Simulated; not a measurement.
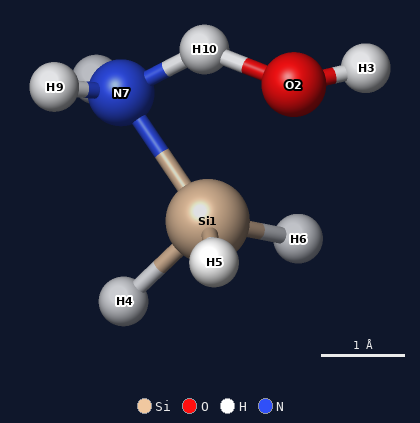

Fig. 1: The starting structure (ball-and-stick view, seen at a tilt; atoms are numbered from 1 in the order of the input). Bond lengths as drawn: H–N 1.01 to 1.20 Å, H–O 0.94 to 1.26 Å, H–Si 1.47 to 1.52 Å and N–Si 1.89 Å.

**Run report: SiNH$_{7}$O, molecular dynamics (part 1 of 3)**

The run: molecular dynamics of SiNH$_{7}$O. Method and program: RHF/def2-SVP.

It belongs to a series of runs on one base structure; here: dynamics from the highest image of the converged band. Figures and captions count atoms from 1; the log counts them from 0 in places.

Input:
```yaml
crystal:
  periodic: [false, false, false]
  atoms:
    - { symbol: Si, position_ang: [0.160629, -0.260723, -0.026334] }
    - { symbol: O, position_ang: [-0.436089, -0.268819, 1.936542] }
    - { symbol: H, position_ang: [-1.331214, -0.437524, 2.186519] }
    - { symbol: H, position_ang: [0.831848, -0.511887, -1.363506] }
    - { symbol: H, position_ang: [0.465115, 1.171433, 0.1443] }
    - { symbol: H, position_ang: [-1.198574, -0.746121, -0.360693] }
    - { symbol: "N", position_ang: [1.241629, -1.451443, 0.960148] }
    - { symbol: H, position_ang: [1.244172, -2.400295, 0.623676] }
    - { symbol: H, position_ang: [2.197499, -1.156826, 1.079399] }
    - { symbol: H, position_ang: [0.473986, -1.139293, 1.829246] }
basis:
  gaussian: { orbitals: def2-SVP }
hamiltonian:
  xc: hf
md:
  timestep: 0.5
  n_steps: 200
  ensemble: nve
  temperature: 300.0
  initial_velocities: maxwell_boltzmann
  seed: 6855
```

Launched with:
```bash
dft run input.yaml --threads 1 --pin off --max-ram 2048MiB --backend cpu --events-out ev --progress --plain --runs-dir out
```

The program's output:
```
Engine: dft, aarch64-unknown-linux-gnu
Functional definition: HF
  exchange = exact_x
  correlation = 0
854 factors; integrals over basis functions are off by at most 5.5e-4 eV
mean field evaluation 1: about -11482.4438 eV, gradient 3.8e1 eV
mean field evaluation 2: about -11482.4762 eV, gradient 3.8e1 eV
mean field evaluation 4: about -11485.4229 eV, gradient 2.9e0 eV
mean field evaluation 8: about -11485.4548 eV, gradient 1.1e-4 eV
mean field -11485.45478182 eV, -422.0826781109 hartree, gradient 1.4e-5 eV, S^2 0.000000; 0 other end points of the search recorded, 0 dependent functions left out
the calculation of the forces begins
reference -11485.45478182 eV, -422.0826781109 hartree; 18, 18 occupied and 63, 63 virtual orbitals, 854 factors
md step     0: t =     0.00 fs  T =   300.0 K  F+E_penalty+E_count = -11485.45478182 eV  E_kin = 0.310224 eV  conserved = -11485.14455782 eV  (31 SCF iters)
these checks for a lower state are left out or cut short: starts, cluster_reference, orbital_swaps, neighbouring_geometries, increment
854 factors; integrals over basis functions are off by at most 5.5e-4 eV
mean field evaluation 16: about -11485.4463 eV, gradient 1.7e-3 eV
mean field -11485.44631899 eV, -422.0823671079 hartree, gradient 1.6e-5 eV, S^2 0.000000; 0 other end points of the search recorded, 0 dependent functions left out
the calculation of the forces begins
reference -11485.44631899 eV, -422.0823671079 hartree; 18, 18 occupied and 63, 63 virtual orbitals, 854 factors
md step     1: t =     0.50 fs  T =   292.0 K  F+E_penalty+E_count = -11485.44631899 eV  E_kin = 0.301901 eV  conserved = -11485.14441755 eV  (33 SCF iters)
[... from here on the SCF iterations and repeated set-up lines of each step are left out, up to the last step ...]
md step     2: t =     1.00 fs  T =   270.6 K  F+E_penalty+E_count = -11485.42374904 eV  E_kin = 0.279837 eV  conserved = -11485.14391223 eV  (32 SCF iters)
md step     3: t =     1.50 fs  T =   243.5 K  F+E_penalty+E_count = -11485.39513676 eV  E_kin = 0.251814 eV  conserved = -11485.14332305 eV  (33 SCF iters)
md step     4: t =     2.00 fs  T =   219.3 K  F+E_penalty+E_count = -11485.36974926 eV  E_kin = 0.226753 eV  conserved = -11485.14299662 eV  (33 SCF iters)
md step     5: t =     2.50 fs  T =   202.9 K  F+E_penalty+E_count = -11485.35284636 eV  E_kin = 0.209775 eV  conserved = -11485.14307107 eV  (33 SCF iters)
md step     6: t =     3.00 fs  T =   193.6 K  F+E_penalty+E_count = -11485.34358755 eV  E_kin = 0.200211 eV  conserved = -11485.14337618 eV  (33 SCF iters)
md step     7: t =     3.50 fs  T =   187.5 K  F+E_penalty+E_count = -11485.33748600 eV  E_kin = 0.193864 eV  conserved = -11485.14362155 eV  (33 SCF iters)
md step     8: t =     4.00 fs  T =   181.0 K  F+E_penalty+E_count = -11485.33076198 eV  E_kin = 0.187125 eV  conserved = -11485.14363741 eV  (33 SCF iters)
md step     9: t =     4.50 fs  T =   173.7 K  F+E_penalty+E_count = -11485.32305369 eV  E_kin = 0.179614 eV  conserved = -11485.14343968 eV  (33 SCF iters)
md step    10: t =     5.00 fs  T =   168.4 K  F+E_penalty+E_count = -11485.31733531 eV  E_kin = 0.174183 eV  conserved = -11485.14315191 eV  (33 SCF iters)
md step    11: t =     5.50 fs  T =   169.4 K  F+E_penalty+E_count = -11485.31805779 eV  E_kin = 0.175138 eV  conserved = -11485.14291984 eV  (33 SCF iters)
md step    12: t =     6.00 fs  T =   179.8 K  F+E_penalty+E_count = -11485.32882062 eV  E_kin = 0.185951 eV  conserved = -11485.14286946 eV  (33 SCF iters)
md step    13: t =     6.50 fs  T =   200.4 K  F+E_penalty+E_count = -11485.35034875 eV  E_kin = 0.207275 eV  conserved = -11485.14307407 eV  (33 SCF iters)
md step    14: t =     7.00 fs  T =   228.1 K  F+E_penalty+E_count = -11485.37938671 eV  E_kin = 0.235883 eV  conserved = -11485.14350330 eV  (33 SCF iters)
md step    15: t =     7.50 fs  T =   256.5 K  F+E_penalty+E_count = -11485.40927757 eV  E_kin = 0.265287 eV  conserved = -11485.14399012 eV  (33 SCF iters)
md step    16: t =     8.00 fs  T =   278.9 K  F+E_penalty+E_count = -11485.43263193 eV  E_kin = 0.288354 eV  conserved = -11485.14427767 eV  (33 SCF iters)
md step    17: t =     8.50 fs  T =   291.2 K  F+E_penalty+E_count = -11485.44524605 eV  E_kin = 0.301075 eV  conserved = -11485.14417060 eV  (33 SCF iters)
md step    18: t =     9.00 fs  T =   295.2 K  F+E_penalty+E_count = -11485.44896856 eV  E_kin = 0.305266 eV  conserved = -11485.14370290 eV  (33 SCF iters)
md step    19: t =     9.50 fs  T =   297.7 K  F+E_penalty+E_count = -11485.45106181 eV  E_kin = 0.307895 eV  conserved = -11485.14316671 eV  (33 SCF iters)
md step    20: t =    10.00 fs  T =   306.4 K  F+E_penalty+E_count = -11485.45977576 eV  E_kin = 0.316869 eV  conserved = -11485.14290710 eV  (33 SCF iters)
md step    21: t =    10.50 fs  T =   325.1 K  F+E_penalty+E_count = -11485.47921725 eV  E_kin = 0.336177 eV  conserved = -11485.14303987 eV  (33 SCF iters)
md step    22: t =    11.00 fs  T =   352.2 K  F+E_penalty+E_count = -11485.50756264 eV  E_kin = 0.364166 eV  conserved = -11485.14339710 eV  (33 SCF iters)
md step    23: t =    11.50 fs  T =   382.7 K  F+E_penalty+E_count = -11485.53946037 eV  E_kin = 0.395731 eV  conserved = -11485.14372915 eV  (32 SCF iters)
md step    24: t =    12.00 fs  T =   411.9 K  F+E_penalty+E_count = -11485.56978840 eV  E_kin = 0.425889 eV  conserved = -11485.14389966 eV  (32 SCF iters)
md step    25: t =    12.50 fs  T =   437.1 K  F+E_penalty+E_count = -11485.59587367 eV  E_kin = 0.451971 eV  conserved = -11485.14390290 eV  (32 SCF iters)
md step    26: t =    13.00 fs  T =   458.3 K  F+E_penalty+E_count = -11485.61774566 eV  E_kin = 0.473967 eV  conserved = -11485.14377895 eV  (33 SCF iters)
md step    27: t =    13.50 fs  T =   477.7 K  F+E_penalty+E_count = -11485.63752520 eV  E_kin = 0.493955 eV  conserved = -11485.14357044 eV  (33 SCF iters)
md step    28: t =    14.00 fs  T =   498.3 K  F+E_penalty+E_count = -11485.65863792 eV  E_kin = 0.515294 eV  conserved = -11485.14334357 eV  (33 SCF iters)
md step    29: t =    14.50 fs  T =   523.6 K  F+E_penalty+E_count = -11485.68466545 eV  E_kin = 0.541458 eV  conserved = -11485.14320726 eV  (33 SCF iters)
md step    30: t =    15.00 fs  T =   555.5 K  F+E_penalty+E_count = -11485.71765595 eV  E_kin = 0.574390 eV  conserved = -11485.14326632 eV  (32 SCF iters)
md step    31: t =    15.50 fs  T =   592.9 K  F+E_penalty+E_count = -11485.75664006 eV  E_kin = 0.613122 eV  conserved = -11485.14351817 eV  (32 SCF iters)
md step    32: t =    16.00 fs  T =   632.4 K  F+E_penalty+E_count = -11485.79778874 eV  E_kin = 0.653982 eV  conserved = -11485.14380684 eV  (32 SCF iters)
md step    33: t =    16.50 fs  T =   670.0 K  F+E_penalty+E_count = -11485.83678736 eV  E_kin = 0.692864 eV  conserved = -11485.14392330 eV  (32 SCF iters)
md step    34: t =    17.00 fs  T =   704.1 K  F+E_penalty+E_count = -11485.87187999 eV  E_kin = 0.728080 eV  conserved = -11485.14380035 eV  (33 SCF iters)
md step    35: t =    17.50 fs  T =   736.1 K  F+E_penalty+E_count = -11485.90479404 eV  E_kin = 0.761197 eV  conserved = -11485.14359712 eV  (33 SCF iters)
md step    36: t =    18.00 fs  T =   768.7 K  F+E_penalty+E_count = -11485.93844810 eV  E_kin = 0.794913 eV  conserved = -11485.14353555 eV  (33 SCF iters)
md step    37: t =    18.50 fs  T =   802.8 K  F+E_penalty+E_count = -11485.97378710 eV  E_kin = 0.830124 eV  conserved = -11485.14366296 eV  (33 SCF iters)
md step    38: t =    19.00 fs  T =   836.7 K  F+E_penalty+E_count = -11486.00907284 eV  E_kin = 0.865243 eV  conserved = -11485.14382997 eV  (33 SCF iters)
md step    39: t =    19.50 fs  T =   868.5 K  F+E_penalty+E_count = -11486.04197909 eV  E_kin = 0.898096 eV  conserved = -11485.14388272 eV  (33 SCF iters)
md step    40: t =    20.00 fs  T =   897.4 K  F+E_penalty+E_count = -11486.07183229 eV  E_kin = 0.928022 eV  conserved = -11485.14380987 eV  (33 SCF iters)
md step    41: t =    20.50 fs  T =   924.6 K  F+E_penalty+E_count = -11486.09984019 eV  E_kin = 0.956125 eV  conserved = -11485.14371480 eV  (32 SCF iters)
md step    42: t =    21.00 fs  T =   951.5 K  F+E_penalty+E_count = -11486.12759713 eV  E_kin = 0.983894 eV  conserved = -11485.14370360 eV  (32 SCF iters)
md step    43: t =    21.50 fs  T =   978.3 K  F+E_penalty+E_count = -11486.15547389 eV  E_kin = 1.011668 eV  conserved = -11485.14380569 eV  (31 SCF iters)
md step    44: t =    22.00 fs  T =  1003.9 K  F+E_penalty+E_count = -11486.18209778 eV  E_kin = 1.038125 eV  conserved = -11485.14397291 eV  (33 SCF iters)
md step    45: t =    22.50 fs  T =  1026.0 K  F+E_penalty+E_count = -11486.20504952 eV  E_kin = 1.060931 eV  conserved = -11485.14411818 eV  (32 SCF iters)
md step    46: t =    23.00 fs  T =  1042.5 K  F+E_penalty+E_count = -11486.22216812 eV  E_kin = 1.077998 eV  conserved = -11485.14417027 eV  (32 SCF iters)
md step    47: t =    23.50 fs  T =  1052.7 K  F+E_penalty+E_count = -11486.23266875 eV  E_kin = 1.088569 eV  conserved = -11485.14409991 eV  (32 SCF iters)
md step    48: t =    24.00 fs  T =  1057.7 K  F+E_penalty+E_count = -11486.23764914 eV  E_kin = 1.093732 eV  conserved = -11485.14391669 eV  (30 SCF iters)
md step    49: t =    24.50 fs  T =  1060.2 K  F+E_penalty+E_count = -11486.23995532 eV  E_kin = 1.096283 eV  conserved = -11485.14367262 eV  (31 SCF iters)
md step    50: t =    25.00 fs  T =  1063.6 K  F+E_penalty+E_count = -11486.24331409 eV  E_kin = 1.099828 eV  conserved = -11485.14348579 eV  (31 SCF iters)
md step    51: t =    25.50 fs  T =  1070.5 K  F+E_penalty+E_count = -11486.25048247 eV  E_kin = 1.106971 eV  conserved = -11485.14351167 eV  (32 SCF iters)
md step    52: t =    26.00 fs  T =  1080.4 K  F+E_penalty+E_count = -11486.26098216 eV  E_kin = 1.117175 eV  conserved = -11485.14380709 eV  (32 SCF iters)
md step    53: t =    26.50 fs  T =  1089.0 K  F+E_penalty+E_count = -11486.27037789 eV  E_kin = 1.126156 eV  conserved = -11485.14422202 eV  (32 SCF iters)
md step    54: t =    27.00 fs  T =  1090.9 K  F+E_penalty+E_count = -11486.27257001 eV  E_kin = 1.128084 eV  conserved = -11485.14448632 eV  (32 SCF iters)
md step    55: t =    27.50 fs  T =  1082.5 K  F+E_penalty+E_count = -11486.26378922 eV  E_kin = 1.119362 eV  conserved = -11485.14442751 eV  (31 SCF iters)
md step    56: t =    28.00 fs  T =  1064.8 K  F+E_penalty+E_count = -11486.24518049 eV  E_kin = 1.101096 eV  conserved = -11485.14408418 eV  (32 SCF iters)
md step    57: t =    28.50 fs  T =  1043.1 K  F+E_penalty+E_count = -11486.22225658 eV  E_kin = 1.078613 eV  conserved = -11485.14364380 eV  (32 SCF iters)
md step    58: t =    29.00 fs  T =  1023.8 K  F+E_penalty+E_count = -11486.20202806 eV  E_kin = 1.058713 eV  conserved = -11485.14331480 eV  (32 SCF iters)
md step    59: t =    29.50 fs  T =  1012.0 K  F+E_penalty+E_count = -11486.18972013 eV  E_kin = 1.046485 eV  conserved = -11485.14323530 eV  (31 SCF iters)
md step    60: t =    30.00 fs  T =  1008.7 K  F+E_penalty+E_count = -11486.18655966 eV  E_kin = 1.043126 eV  conserved = -11485.14343366 eV  (32 SCF iters)
md step    61: t =    30.50 fs  T =  1011.0 K  F+E_penalty+E_count = -11486.18930518 eV  E_kin = 1.045479 eV  conserved = -11485.14382645 eV  (32 SCF iters)
md step    62: t =    31.00 fs  T =  1012.8 K  F+E_penalty+E_count = -11486.19159946 eV  E_kin = 1.047362 eV  conserved = -11485.14423787 eV  (31 SCF iters)
md step    63: t =    31.50 fs  T =  1008.0 K  F+E_penalty+E_count = -11486.18681360 eV  E_kin = 1.042368 eV  conserved = -11485.14444532 eV  (31 SCF iters)
md step    64: t =    32.00 fs  T =   993.4 K  F+E_penalty+E_count = -11486.17154927 eV  E_kin = 1.027271 eV  conserved = -11485.14427799 eV  (32 SCF iters)
md step    65: t =    32.50 fs  T =   971.4 K  F+E_penalty+E_count = -11486.14825123 eV  E_kin = 1.004509 eV  conserved = -11485.14374216 eV  (31 SCF iters)
md step    66: t =    33.00 fs  T =   949.6 K  F+E_penalty+E_count = -11486.12502747 eV  E_kin = 0.981938 eV  conserved = -11485.14308987 eV  (30 SCF iters)
md step    67: t =    33.50 fs  T =   937.1 K  F+E_penalty+E_count = -11486.11176509 eV  E_kin = 0.969060 eV  conserved = -11485.14270493 eV  (30 SCF iters)
md step    68: t =    34.00 fs  T =   939.5 K  F+E_penalty+E_count = -11486.11438003 eV  E_kin = 0.971563 eV  conserved = -11485.14281681 eV  (30 SCF iters)
md step    69: t =    34.50 fs  T =   955.6 K  F+E_penalty+E_count = -11486.13141434 eV  E_kin = 0.988115 eV  conserved = -11485.14329886 eV  (30 SCF iters)
md step    70: t =    35.00 fs  T =   978.7 K  F+E_penalty+E_count = -11486.15583738 eV  E_kin = 1.012047 eV  conserved = -11485.14378995 eV  (30 SCF iters)
md step    71: t =    35.50 fs  T =  1002.2 K  F+E_penalty+E_count = -11486.18034860 eV  E_kin = 1.036350 eV  conserved = -11485.14399887 eV  (30 SCF iters)
md step    72: t =    36.00 fs  T =  1023.1 K  F+E_penalty+E_count = -11486.20181177 eV  E_kin = 1.057936 eV  conserved = -11485.14387583 eV  (30 SCF iters)
md step    73: t =    36.50 fs  T =  1043.1 K  F+E_penalty+E_count = -11486.22216941 eV  E_kin = 1.078606 eV  conserved = -11485.14356331 eV  (30 SCF iters)
md step    74: t =    37.00 fs  T =  1066.7 K  F+E_penalty+E_count = -11486.24635650 eV  E_kin = 1.103092 eV  conserved = -11485.14326428 eV  (30 SCF iters)
md step    75: t =    37.50 fs  T =  1098.6 K  F+E_penalty+E_count = -11486.27914478 eV  E_kin = 1.136002 eV  conserved = -11485.14314269 eV  (30 SCF iters)
md step    76: t =    38.00 fs  T =  1140.4 K  F+E_penalty+E_count = -11486.32249728 eV  E_kin = 1.179215 eV  conserved = -11485.14328212 eV  (31 SCF iters)
md step    77: t =    38.50 fs  T =  1190.0 K  F+E_penalty+E_count = -11486.37422086 eV  E_kin = 1.230557 eV  conserved = -11485.14366346 eV  (30 SCF iters)
md step    78: t =    39.00 fs  T =  1241.8 K  F+E_penalty+E_count = -11486.42827593 eV  E_kin = 1.284111 eV  conserved = -11485.14416469 eV  (31 SCF iters)
md step    79: t =    39.50 fs  T =  1288.3 K  F+E_penalty+E_count = -11486.47679356 eV  E_kin = 1.332224 eV  conserved = -11485.14456962 eV  (31 SCF iters)
md step    80: t =    40.00 fs  T =  1323.7 K  F+E_penalty+E_count = -11486.51344349 eV  E_kin = 1.368784 eV  conserved = -11485.14465995 eV  (30 SCF iters)
md step    81: t =    40.50 fs  T =  1346.6 K  F+E_penalty+E_count = -11486.53681526 eV  E_kin = 1.392464 eV  conserved = -11485.14435153 eV  (33 SCF iters)
md step    82: t =    41.00 fs  T =  1361.5 K  F+E_penalty+E_count = -11486.55167536 eV  E_kin = 1.407889 eV  conserved = -11485.14378632 eV  (30 SCF iters)
md step    83: t =    41.50 fs  T =  1376.3 K  F+E_penalty+E_count = -11486.56657280 eV  E_kin = 1.423253 eV  conserved = -11485.14332020 eV  (31 SCF iters)
md step    84: t =    42.00 fs  T =  1397.8 K  F+E_penalty+E_count = -11486.58863947 eV  E_kin = 1.445418 eV  conserved = -11485.14322142 eV  (30 SCF iters)
md step    85: t =    42.50 fs  T =  1427.4 K  F+E_penalty+E_count = -11486.61950888 eV  E_kin = 1.476029 eV  conserved = -11485.14347983 eV  (30 SCF iters)
md step    86: t =    43.00 fs  T =  1461.7 K  F+E_penalty+E_count = -11486.65538421 eV  E_kin = 1.511533 eV  conserved = -11485.14385101 eV  (32 SCF iters)
md step    87: t =    43.50 fs  T =  1495.6 K  F+E_penalty+E_count = -11486.69061258 eV  E_kin = 1.546522 eV  conserved = -11485.14409059 eV  (31 SCF iters)
md step    88: t =    44.00 fs  T =  1525.3 K  F+E_penalty+E_count = -11486.72142133 eV  E_kin = 1.577312 eV  conserved = -11485.14410898 eV  (32 SCF iters)
md step    89: t =    44.50 fs  T =  1550.6 K  F+E_penalty+E_count = -11486.74742207 eV  E_kin = 1.603461 eV  conserved = -11485.14396157 eV  (32 SCF iters)
md step    90: t =    45.00 fs  T =  1573.5 K  F+E_penalty+E_count = -11486.77086543 eV  E_kin = 1.627101 eV  conserved = -11485.14376439 eV  (33 SCF iters)
md step    91: t =    45.50 fs  T =  1596.8 K  F+E_penalty+E_count = -11486.79486600 eV  E_kin = 1.651243 eV  conserved = -11485.14362316 eV  (32 SCF iters)
md step    92: t =    46.00 fs  T =  1622.8 K  F+E_penalty+E_count = -11486.82167428 eV  E_kin = 1.678063 eV  conserved = -11485.14361137 eV  (32 SCF iters)
md step    93: t =    46.50 fs  T =  1651.5 K  F+E_penalty+E_count = -11486.85149837 eV  E_kin = 1.707740 eV  conserved = -11485.14375839 eV  (32 SCF iters)
md step    94: t =    47.00 fs  T =  1680.8 K  F+E_penalty+E_count = -11486.88213249 eV  E_kin = 1.738125 eV  conserved = -11485.14400732 eV  (32 SCF iters)
md step    95: t =    47.50 fs  T =  1707.3 K  F+E_penalty+E_count = -11486.90974305 eV  E_kin = 1.765493 eV  conserved = -11485.14424968 eV  (32 SCF iters)
md step    96: t =    48.00 fs  T =  1727.4 K  F+E_penalty+E_count = -11486.93066434 eV  E_kin = 1.786321 eV  conserved = -11485.14434321 eV  (32 SCF iters)
md step    97: t =    48.50 fs  T =  1740.0 K  F+E_penalty+E_count = -11486.94351799 eV  E_kin = 1.799292 eV  conserved = -11485.14422639 eV  (32 SCF iters)
md step    98: t =    49.00 fs  T =  1746.5 K  F+E_penalty+E_count = -11486.95003181 eV  E_kin = 1.806027 eV  conserved = -11485.14400466 eV  (32 SCF iters)
md step    99: t =    49.50 fs  T =  1749.9 K  F+E_penalty+E_count = -11486.95340289 eV  E_kin = 1.809513 eV  conserved = -11485.14389032 eV  (33 SCF iters)
md step   100: t =    50.00 fs  T =  1751.5 K  F+E_penalty+E_count = -11486.95518532 eV  E_kin = 1.811187 eV  conserved = -11485.14399828 eV  (32 SCF iters)
md step   101: t =    50.50 fs  T =  1749.7 K  F+E_penalty+E_count = -11486.95361232 eV  E_kin = 1.809374 eV  conserved = -11485.14423787 eV  (32 SCF iters)
md step   102: t =    51.00 fs  T =  1741.3 K  F+E_penalty+E_count = -11486.94501808 eV  E_kin = 1.800617 eV  conserved = -11485.14440105 eV  (34 SCF iters)
md step   103: t =    51.50 fs  T =  1723.8 K  F+E_penalty+E_count = -11486.92688849 eV  E_kin = 1.782518 eV  conserved = -11485.14437007 eV  (32 SCF iters)
md step   104: t =    52.00 fs  T =  1697.7 K  F+E_penalty+E_count = -11486.89968876 eV  E_kin = 1.755509 eV  conserved = -11485.14417954 eV  (31 SCF iters)
md step   105: t =    52.50 fs  T =  1665.7 K  F+E_penalty+E_count = -11486.86644645 eV  E_kin = 1.722505 eV  conserved = -11485.14394099 eV  (32 SCF iters)
md step   106: t =    53.00 fs  T =  1631.7 K  F+E_penalty+E_count = -11486.83104292 eV  E_kin = 1.687284 eV  conserved = -11485.14375904 eV  (32 SCF iters)
md step   107: t =    53.50 fs  T =  1598.4 K  F+E_penalty+E_count = -11486.79651710 eV  E_kin = 1.652828 eV  conserved = -11485.14368865 eV  (33 SCF iters)
```

Cost: the run behind this (10 atoms in its input) took 4 min on one thread of Arm Neoverse V1, with a peak memory of 0.16 GiB. The host was shared, so the time is rough. The program was a development build.
